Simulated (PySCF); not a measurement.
```xyz
4
charge 0, multiplicity 1
At    0.0000    0.0000   -0.0109
H     0.0000    0.0000    1.6960
H     1.9235    0.0000    0.2875
H    -1.9235    0.0000    0.2875
```

Work out the structure from the coordinates.

Formula H3At. The point group is C2v. All atoms lie on one plane.

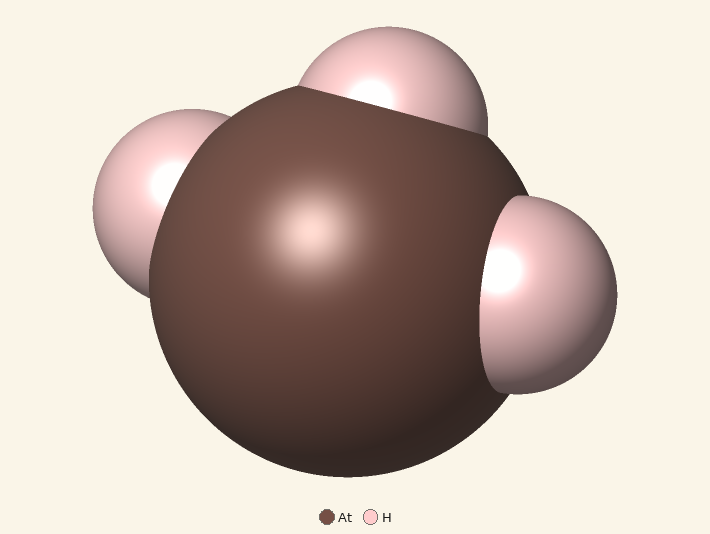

Source: calculation with PySCF.

Time and hardware: the PySCF run behind this (4 atoms in its input) took 1.3 s on 2 threads of Arm Neoverse V1. The host was shared, so the time is rough.
